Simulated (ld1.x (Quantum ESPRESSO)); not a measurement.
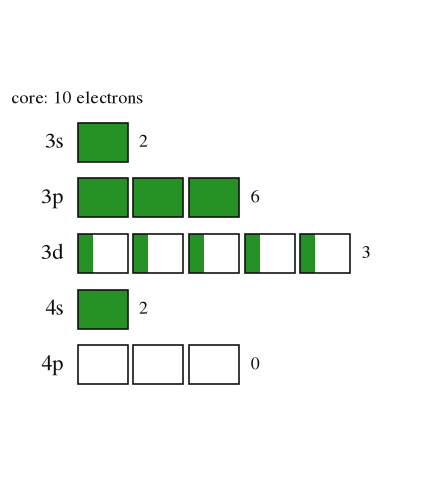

The valence shells of the reference configuration: a box for each of the 2l + 1 orbitals, shaded by the share of the shell that is filled, with the electron count at the right.

# V: pseudopotential generation (part 1 of 2)

Vanadium (V, Z = 23), core [Ne], reference valence 3s2 3p6 3d3 4s2 4p0, valence charge 13. Computed at this level: TM potential, LDA (PZ), scalar-relativistic, made with ld1.x (Quantum ESPRESSO) 7.5.

**The input**
```
 &input
   title='V', zed=23., rel=1, dft='PZ', iswitch=3,
   config='[Ar] 3d3 4s2 4p0',
   nld=3, rlderiv=2.05, eminld=-7.0, emaxld=5.0, deld=0.02
 /
 &inputp
   pseudotype=2, tm=.true., lloc=-1, rcloc=1.10,
   nlcc=.false.,
   file_pseudopw='V.UPF', file_wfcaegen='ae.wfc', file_wfcncgen='nc.wfc', file_beta='beta', file_chi='chi'
 /
3
3S  1  0   2.00   0.00  1.50  1.50  0.0
3P  2  1   6.00   0.00  1.45  1.45  0.0
3D  3  2   3.00   0.00  1.90  1.90  0.0
 &test
   configts(1)='3s2 3p6 3d3 4s2 4p0'
 /
```

**Input of the test run**
```
 &input
   title='V', zed=23., rel=1, dft='PZ', iswitch=2,
   config='[Ar] 3d3 4s2 4p0'
 /
 &test
   file_pseudo='V.UPF', nconf=10,
   configts(1)='3s2 3p6 3d3 4s2 4p0',
   configts(2)='3s2 3p6 3d3 4s1 4p0',
   configts(3)='3s2 3p6 3d3 4s0 4p0',
   configts(4)='3s2 3p6 3d2 4s0 4p0',
   configts(5)='3s2 3p6 3d3 4s1.5 4p0',
   configts(6)='3s2 3p6 3d3 4s0 4p2',
   configts(7)='3s2 3p6 3d3.5 4s1.5 4p0',
   configts(8)='3s2 3p6 3d3 4s1 4p1',
   configts(9)='3s2 3p6 3d3 4s2 4p0', lsdts(9)=1,
   configts(10)='3s2 3p6 3d3 4s1 4p0', lsdts(10)=1
 /
```

Hardware: 1 CPU thread, shared host.

Run as:
```bash
ld1.x < V.in > V.out
```

**The program's output**
```
     Program LD1 v.7.5
     --------------------------- All-electron run ----------------------------

     V
     scalar relativistic calculation

     atomic number is 23.00
     dft =PZ   lsd =0 sic =0 latt =0  beta=0.20 tr2=1.0E-14
     Exchange-correlation= PZ
                           (   1   1   0   0   0   0   0)
     mesh =1181 r(mesh) = 100.93793 a.u. xmin = -7.00 dx = 0.01250
     1 Ry =  13.60569312 eV, c = 137.03599908

     n l     nl                  e(Ry)          e(Ha)          e(eV)
     1 0     1S 1( 2.00)      -393.3037      -196.6518     -5351.1689
     2 0     2S 1( 2.00)       -44.1790       -22.0895      -601.0860
     2 1     2P 1( 6.00)       -36.9577       -18.4788      -502.8345
     3 0     3S 1( 2.00)        -5.1322        -2.5661       -69.8273
     3 1     3P 1( 6.00)        -3.2306        -1.6153       -43.9546
     3 2     3D 1( 3.00)        -0.3954        -0.1977        -5.3801
     4 0     4S 1( 2.00)        -0.3567        -0.1783        -4.8529
     4 1     4P 1( 0.00)        -0.1125        -0.0562        -1.5301

     final scf error:  4.8E-16 reached in  27 iterations

     Etot =   -1894.116398 Ry,    -947.058199 Ha,  -25770.766454 eV

     Ekin =    1910.647897 Ry,     955.323949 Ha,   25995.688953 eV
     Encl =   -4512.265327 Ry,   -2256.132663 Ha,  -61392.497328 eV
     Eh   =     793.743503 Ry,     396.871751 Ha,   10799.430514 eV
     Exc  =     -86.242471 Ry,     -43.121235 Ha,   -1173.388593 eV

     normalization and overlap integrals

     s(1S/1S) =  1.000000  <r> =   0.0666  <r2> =    0.0060  r(max) =   0.0435
     s(2S/2S) =  1.000000  <r> =   0.3091  <r2> =    0.1129  r(max) =   0.2565
     s(2P/2P) =  1.000000  <r> =   0.2745  <r2> =    0.0929  r(max) =   0.2074
     s(3S/3S) =  1.000000  <r> =   0.9504  <r2> =    1.0435  r(max) =   0.8204
     s(3P/3P) =  1.000000  <r> =   1.0180  <r2> =    1.2241  r(max) =   0.8411
     s(3D/3D) =  1.000000  <r> =   1.4464  <r2> =    2.8383  r(max) =   0.8843
     s(4S/4S) =  1.000000  <r> =   3.3220  <r2> =   12.7668  r(max) =   2.7237
     s(4P/4P) =  1.000000  <r> =   4.6184  <r2> =   25.2147  r(max) =   3.6310

     ------------------------ End of All-electron run ------------------------

     --------------------- Generating NC pseudopotential ---------------------

      Generating local potential from pseudized AE potential:
      Matching radius rcloc =   1.1000

      Local pseudo, rcloc= 1.094 Estimated cut-off energy=    20.53 Ry

      Wfc   3S  rcut= 1.514  Using Troullier-Martins method

      Wfc   3P  rcut= 1.440  Using Troullier-Martins method

      Wfc   3D  rcut= 1.896  Using Troullier-Martins method

     ------------------- End of pseudopotential generation -------------------

     --------------------------- All-electron run ----------------------------

     V
     scalar relativistic calculation

     atomic number is 23.00
     dft =PZ   lsd =0 sic =0 latt =0  beta=0.20 tr2=1.0E-14
     Exchange-correlation= PZ
                           (   1   1   0   0   0   0   0)
     mesh =1181 r(mesh) = 100.93793 a.u. xmin = -7.00 dx = 0.01250
     1 Ry =  13.60569312 eV, c = 137.03599908

     n l     nl                  e(Ry)          e(Ha)          e(eV)
     1 0     1S 1( 2.00)      -393.3037      -196.6518     -5351.1689
     2 0     2S 1( 2.00)       -44.1790       -22.0895      -601.0860
     2 1     2P 1( 6.00)       -36.9577       -18.4788      -502.8345
     3 0     3S 1( 2.00)        -5.1322        -2.5661       -69.8273
     3 1     3P 1( 6.00)        -3.2306        -1.6153       -43.9546
     3 2     3D 1( 3.00)        -0.3954        -0.1977        -5.3801
     4 0     4S 1( 2.00)        -0.3567        -0.1783        -4.8529
     4 1     4P 1( 0.00)        -0.1125        -0.0562        -1.5301

     final scf error:  4.8E-16 reached in  27 iterations

     Etot =   -1894.116398 Ry,    -947.058199 Ha,  -25770.766454 eV

     Ekin =    1910.647897 Ry,     955.323949 Ha,   25995.688953 eV
     Encl =   -4512.265327 Ry,   -2256.132663 Ha,  -61392.497328 eV
     Eh   =     793.743503 Ry,     396.871751 Ha,   10799.430514 eV
     Exc  =     -86.242471 Ry,     -43.121235 Ha,   -1173.388593 eV

     normalization and overlap integrals

     s(1S/1S) =  1.000000  <r> =   0.0666  <r2> =    0.0060  r(max) =   0.0435
     s(2S/2S) =  1.000000  <r> =   0.3091  <r2> =    0.1129  r(max) =   0.2565
     s(2P/2P) =  1.000000  <r> =   0.2745  <r2> =    0.0929  r(max) =   0.2074
     s(3S/3S) =  1.000000  <r> =   0.9504  <r2> =    1.0435  r(max) =   0.8204
     s(3P/3P) =  1.000000  <r> =   1.0180  <r2> =    1.2241  r(max) =   0.8411
     s(3D/3D) =  1.000000  <r> =   1.4464  <r2> =    2.8383  r(max) =   0.8843
     s(4S/4S) =  1.000000  <r> =   3.3220  <r2> =   12.7668  r(max) =   2.7237
     s(4P/4P) =  1.000000  <r> =   4.6184  <r2> =   25.2147  r(max) =   3.6310

     ------------------------ End of All-electron run ------------------------

     Computing logarithmic derivative in   2.05603
     Computing logarithmic derivative in   2.05603
     Computing the partial wave expansion
     R is outside the sphere for l=    0 j= 0.00
     R is outside the sphere for l=    1 j= 0.00
     R is outside the sphere for l=    2 j= 0.00

     ---------------------- Testing the pseudopotential ----------------------

     V
     scalar relativistic calculation

     atomic number is 23.00   valence charge is 13.00
     dft =PZ   lsd =0 sic =0 latt =0  beta=0.20 tr2=1.0E-14
     mesh =1181 r(mesh) = 100.93793 xmin = -7.00 dx = 0.01250

     n l     nl             e AE (Ry)        e PS (Ry)    De AE-PS (Ry)
     1 0     3S   1( 2.00)       -5.13221       -5.13221       -0.00000
     2 1     3P   1( 6.00)       -3.23060       -3.23061        0.00001
     3 2     3D   1( 3.00)       -0.39543       -0.39543        0.00000
     2 0     4S   1( 2.00)       -0.35668       -0.38168        0.02500  !
     3 1     4P   1( 0.00)       -0.11246       -0.11312        0.00066

     eps = 7.6E-15  iter = 15

     Etot =   -1894.116398 Ry,    -947.058199 Ha,  -25770.766454 eV
     Etotps =  -142.876294 Ry,     -71.438147 Ha,   -1943.931015 eV

     Ekin =      59.930563 Ry,      29.965281 Ha,     815.396845 eV
     Encl =    -315.078251 Ry,    -157.539126 Ha,   -4286.857994 eV
     Ehrt =     116.346016 Ry,      58.173008 Ha,    1582.968194 eV
     Ecxc =     -16.200279 Ry,      -8.100139 Ha,    -220.416020 eV
     Epseu=      12.125656 Ry,       6.062828 Ha,     164.977959 eV

     ---------------------- End of pseudopotential test ----------------------
```

**Output of the test run (extracts)**
```
     ---------------------- Testing the pseudopotential ----------------------

     V
     scalar relativistic calculation

     atomic number is 23.00   valence charge is 13.00
     dft =PZ   lsd =0 sic =0 latt =0  beta=0.20 tr2=1.0E-14
     mesh =1181 r(mesh) = 100.93793 xmin = -7.00 dx = 0.01250

     n l     nl             e AE (Ry)        e PS (Ry)    De AE-PS (Ry)
     1 0     3S   1( 2.00)       -5.13221       -5.13221       -0.00000
     2 1     3P   1( 6.00)       -3.23060       -3.23061        0.00001
     3 2     3D   1( 3.00)       -0.39543       -0.39543        0.00000
     2 0     4S   1( 2.00)       -0.35668       -0.38168        0.02500  !
     3 1     4P   1( 0.00)       -0.11246       -0.11312        0.00066

     eps = 7.3E-15  iter = 15

     Etot =   -1894.116398 Ry,    -947.058199 Ha,  -25770.766454 eV
     Etotps =  -142.876294 Ry,     -71.438147 Ha,   -1943.931016 eV

     Ekin =      59.930563 Ry,      29.965281 Ha,     815.396845 eV
     Encl =    -315.078251 Ry,    -157.539126 Ha,   -4286.857994 eV
     Ehrt =     116.346016 Ry,      58.173008 Ha,    1582.968194 eV
     Ecxc =     -16.200279 Ry,      -8.100139 Ha,    -220.416020 eV
     Epseu=      12.125656 Ry,       6.062828 Ha,     164.977959 eV

     ---------------------- End of pseudopotential test ----------------------

     ---------------------- Testing the pseudopotential ----------------------

     V
     scalar relativistic calculation

     atomic number is 23.00   valence charge is 13.00
     dft =PZ   lsd =0 sic =0 latt =0  beta=0.20 tr2=1.0E-14
     mesh =1181 r(mesh) = 100.93793 xmin = -7.00 dx = 0.01250

     n l     nl             e AE (Ry)        e PS (Ry)    De AE-PS (Ry)
     1 0     3S   1( 2.00)       -5.69669       -5.72080        0.02411  !
     2 1     3P   1( 6.00)       -3.79539       -3.81809        0.02270  !
     3 2     3D   1( 3.00)       -0.94936       -0.96907        0.01972  !
     2 0     4S   1( 1.00)       -0.82069       -0.86360        0.04291  !
     3 1     4P   1( 0.00)       -0.51586       -0.52354        0.00768  !

     eps = 5.0E-15  iter = 12

     Etot =   -1893.532739 Ry,    -946.766369 Ha,  -25762.825365 eV
     Etotps =  -142.259028 Ry,     -71.129514 Ha,   -1935.532683 eV
     dEtot_ae =       0.583659 Ry
     dEtot_ps =       0.617266 Ry,   Delta E=      -0.033607 Ry

     Ekin =      60.192365 Ry,      30.096183 Ha,     818.958851 eV
     Encl =    -307.315362 Ry,    -153.657681 Ha,   -4181.238507 eV
     Ehrt =     109.098533 Ry,      54.549266 Ha,    1484.361158 eV
     Ecxc =     -15.843197 Ry,      -7.921599 Ha,    -215.557677 eV
     Epseu=      11.608633 Ry,       5.804316 Ha,     157.943493 eV

     ---------------------- End of pseudopotential test ----------------------

     ---------------------- Testing the pseudopotential ----------------------

     V
     scalar relativistic calculation

     atomic number is 23.00   valence charge is 13.00
     dft =PZ   lsd =0 sic =0 latt =0  beta=0.20 tr2=1.0E-14
     mesh =1181 r(mesh) = 100.93793 xmin = -7.00 dx = 0.01250

     n l     nl             e AE (Ry)        e PS (Ry)    De AE-PS (Ry)
     1 0     3S   1( 2.00)       -6.35388       -6.41432        0.06044  !
     2 1     3P   1( 6.00)       -4.45188       -4.50816        0.05628  !
     3 2     3D   1( 3.00)       -1.58646       -1.63470        0.04825  !
     2 0     4S   1( 0.00)       -1.31493       -1.38465        0.06972  !
     3 1     4P   1( 0.00)       -0.95100       -0.97112        0.02012  !

     eps = 9.1E-15  iter =  9

     Etot =   -1892.463673 Ry,    -946.231837 Ha,  -25748.279986 eV
     Etotps =  -141.134944 Ry,     -70.567472 Ha,   -1920.238731 eV
     dEtot_ae =       1.652725 Ry
     dEtot_ps =       1.741351 Ry,   Delta E=      -0.088626 Ry

     Ekin =      60.404187 Ry,      30.202094 Ha,     821.840834 eV
     Encl =    -298.044343 Ry,    -149.022172 Ha,   -4055.099872 eV
     Ehrt =     101.200880 Ry,      50.600440 Ha,    1376.908112 eV
     Ecxc =     -15.467548 Ry,      -7.733774 Ha,    -210.446718 eV
     Epseu=      10.771881 Ry,       5.385941 Ha,     146.558913 eV

     ---------------------- End of pseudopotential test ----------------------

     ---------------------- Testing the pseudopotential ----------------------

     V
     scalar relativistic calculation

     atomic number is 23.00   valence charge is 13.00
     dft =PZ   lsd =0 sic =0 latt =0  beta=0.20 tr2=1.0E-14
     mesh =1181 r(mesh) = 100.93793 xmin = -7.00 dx = 0.01250

     n l     nl             e AE (Ry)        e PS (Ry)    De AE-PS (Ry)
     1 0     3S   1( 2.00)       -7.60280       -7.66764        0.06484  !
     2 1     3P   1( 6.00)       -5.67894       -5.73904        0.06010  !
     3 2     3D   1( 2.00)       -2.73507       -2.77920        0.04413  !
     2 0     4S   1( 0.00)       -2.03454       -2.14817        0.11363  !
     3 1     4P   1( 0.00)       -1.59207       -1.62229        0.03022  !

     eps = 7.8E-15  iter =  7

     Etot =   -1890.320566 Ry,    -945.160283 Ha,  -25719.121524 eV
     Etotps =  -138.943264 Ry,     -69.471632 Ha,   -1890.419407 eV
     dEtot_ae =       3.795832 Ry
     dEtot_ps =       3.933031 Ry,   Delta E=      -0.137198 Ry

     Ekin =      55.971672 Ry,      27.985836 Ha,     761.533391 eV
     Encl =    -280.763026 Ry,    -140.381513 Ha,   -3819.975569 eV
     Ehrt =      88.114389 Ry,      44.057194 Ha,    1198.857330 eV
     Ecxc =     -14.349724 Ry,      -7.174862 Ha,    -195.237947 eV
     Epseu=      12.083426 Ry,       6.041713 Ha,     164.403388 eV

     ---------------------- End of pseudopotential test ----------------------

     ---------------------- Testing the pseudopotential ----------------------

     V
     scalar relativistic calculation

     atomic number is 23.00   valence charge is 13.00
     dft =PZ   lsd =0 sic =0 latt =0  beta=0.20 tr2=1.0E-14
     mesh =1181 r(mesh) = 100.93793 xmin = -7.00 dx = 0.01250

     n l     nl             e AE (Ry)        e PS (Ry)    De AE-PS (Ry)
     1 0     3S   1( 2.00)       -5.40106       -5.41197        0.01092  !
     2 1     3P   1( 6.00)       -3.49971       -3.51006        0.01036  !
     3 2     3D   1( 3.00)       -0.66007       -0.66918        0.00911  !
     2 0     4S   1( 1.50)       -0.58122       -0.61458        0.03336  !
     3 1     4P   1( 0.00)       -0.30525       -0.30904        0.00379

     eps = 1.9E-15  iter = 14

     Etot =   -1893.882671 Ry,    -946.941335 Ha,  -25767.586426 eV
     Etotps =  -142.627994 Ry,     -71.313997 Ha,   -1940.552720 eV
     dEtot_ae =       0.233728 Ry
     dEtot_ps =       0.248300 Ry,   Delta E=      -0.014572 Ry

     Ekin =      60.069181 Ry,      30.034590 Ha,     817.282838 eV
     Encl =    -311.400973 Ry,    -155.700486 Ha,   -4236.826073 eV
     Ehrt =     112.830037 Ry,      56.415018 Ha,    1535.130856 eV
     Ecxc =     -16.027663 Ry,      -8.013831 Ha,    -218.067460 eV
     Epseu=      11.901424 Ry,       5.950712 Ha,     161.927120 eV

     ---------------------- End of pseudopotential test ----------------------

     ---------------------- Testing the pseudopotential ----------------------

     V
     scalar relativistic calculation

     atomic number is 23.00   valence charge is 13.00
     dft =PZ   lsd =0 sic =0 latt =0  beta=0.20 tr2=1.0E-14
     mesh =1181 r(mesh) = 100.93793 xmin = -7.00 dx = 0.01250

     n l     nl             e AE (Ry)        e PS (Ry)    De AE-PS (Ry)
     1 0     3S   1( 2.00)       -5.33004       -5.37198        0.04193  !
     2 1     3P   1( 6.00)       -3.42810       -3.46690        0.03879  !
     3 2     3D   1( 3.00)       -0.58043       -0.61175        0.03132  !
     2 0     4S   1( 0.00)       -0.47070       -0.51456        0.04386  !
     3 1     4P   1( 2.00)       -0.20038       -0.21059        0.01021  !

     eps = 6.8E-15  iter = 16

     Etot =   -1893.601921 Ry,    -946.800960 Ha,  -25763.766630 eV
     Etotps =  -142.304205 Ry,     -71.152102 Ha,   -1936.147341 eV
     dEtot_ae =       0.514478 Ry
     dEtot_ps =       0.572090 Ry,   Delta E=      -0.057612 Ry

     Ekin =      60.796603 Ry,      30.398301 Ha,     827.179923 eV
     Encl =    -311.655000 Ry,    -155.827500 Ha,   -4240.282288 eV
     Ehrt =     113.516295 Ry,      56.758148 Ha,    1544.467877 eV
     Ecxc =     -16.022991 Ry,      -8.011496 Ha,    -218.003903 eV
     Epseu=      11.060888 Ry,       5.530444 Ha,     150.491050 eV

     ---------------------- End of pseudopotential test ----------------------

     ---------------------- Testing the pseudopotential ----------------------

     V
     scalar relativistic calculation

     atomic number is 23.00   valence charge is 13.00
     dft =PZ   lsd =0 sic =0 latt =0  beta=0.20 tr2=1.0E-14
     mesh =1181 r(mesh) = 100.93793 xmin = -7.00 dx = 0.01250

     n l     nl             e AE (Ry)        e PS (Ry)    De AE-PS (Ry)
     1 0     3S   1( 2.00)       -4.98170       -4.99251        0.01081  !
     2 1     3P   1( 6.00)       -3.08599       -3.09550        0.00950  !
     3 2     3D   1( 3.50)       -0.28037       -0.28868        0.00831  !
     2 0     4S   1( 1.50)       -0.32378       -0.34803        0.02425  !
     3 1     4P   1( 0.00)       -0.09612       -0.09828        0.00216

     eps = 4.9E-15  iter = 19

     Etot =   -1894.114374 Ry,    -947.057187 Ha,  -25770.738911 eV
     Etotps =  -142.864228 Ry,     -71.432114 Ha,   -1943.766847 eV
     dEtot_ae =       0.002024 Ry
     dEtot_ps =       0.012066 Ry,   Delta E=      -0.010042 Ry

     Ekin =      61.207610 Ry,      30.603805 Ha,     832.771955 eV
     Encl =    -316.984333 Ry,    -158.492166 Ha,   -4312.791554 eV
     Ehrt =     117.900565 Ry,      58.950283 Ha,    1604.118912 eV
     Ecxc =     -16.386218 Ry,      -8.193109 Ha,    -222.945849 eV
     Epseu=      11.398147 Ry,       5.699073 Ha,     155.079689 eV

     ---------------------- End of pseudopotential test ----------------------

     ---------------------- Testing the pseudopotential ----------------------

     V
     scalar relativistic calculation

     atomic number is 23.00   valence charge is 13.00
     dft =PZ   lsd =0 sic =0 latt =0  beta=0.20 tr2=1.0E-14
     mesh =1181 r(mesh) = 100.93793 xmin = -7.00 dx = 0.01250

     n l     nl             e AE (Ry)        e PS (Ry)    De AE-PS (Ry)
     1 0     3S   1( 2.00)       -5.23652       -5.25674        0.02022  !
     2 1     3P   1( 6.00)       -3.33484       -3.35363        0.01880  !
     3 2     3D   1( 3.00)       -0.49350       -0.50888        0.01538  !
     2 0     4S   1( 1.00)       -0.41904       -0.45387        0.03483  !
     3 1     4P   1( 1.00)       -0.16168       -0.16778        0.00609  !

     eps = 8.5E-15  iter = 17

     Etot =   -1893.865874 Ry,    -946.932937 Ha,  -25767.357893 eV
     Etotps =  -142.599360 Ry,     -71.299680 Ha,   -1940.163126 eV
     dEtot_ae =       0.250525 Ry
     dEtot_ps =       0.276935 Ry,   Delta E=      -0.026410 Ry

     Ekin =      60.346235 Ry,      30.173118 Ha,     821.052361 eV
     Encl =    -313.325155 Ry,    -156.662578 Ha,   -4263.005913 eV
     Ehrt =     114.853533 Ry,      57.426767 Ha,    1562.661929 eV
     Ecxc =     -16.101807 Ry,      -8.050903 Ha,    -219.076239 eV
     Epseu=      11.627834 Ry,       5.813917 Ha,     158.204736 eV

     ---------------------- End of pseudopotential test ----------------------
```

(Continued in part 2.) Outcome of the run: generated; the pseudo-atom misses its reference levels by up to 0.34 eV (4s, which has no pseudo-wave of its own).

The calculation behind this needed 2 s of wall time on one thread (processor not recorded).
